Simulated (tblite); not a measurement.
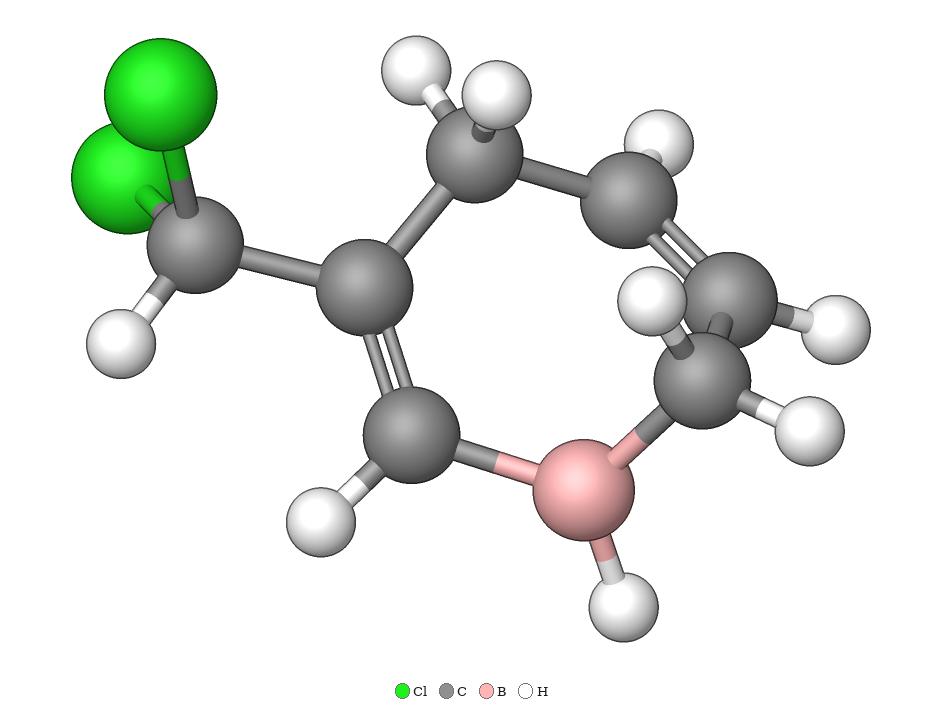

Figure made from data computed with tblite.

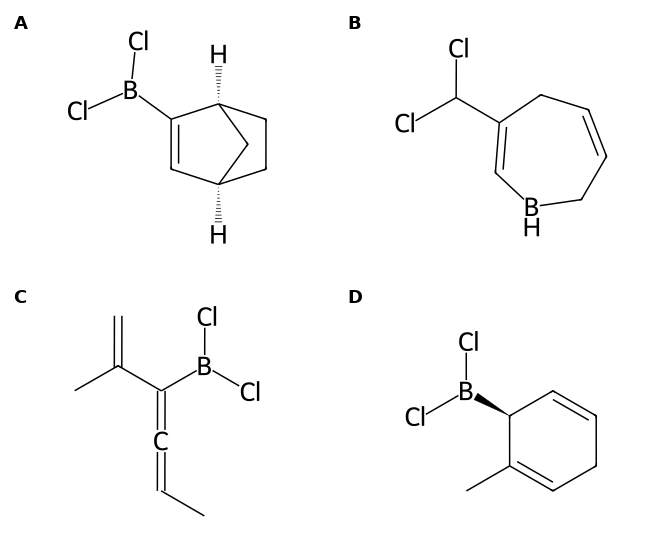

The first picture shows one of the molecules drawn in the second. Which?

Answer. B, `ClC(Cl)C1=CBCC=CC1`.

Timing: 4 timed runs behind this (inputs of 19 atoms) took 0.81 to 0.84 s of wall time each, on one thread of Arm Neoverse V2. The hosts were shared, so the times are rough.
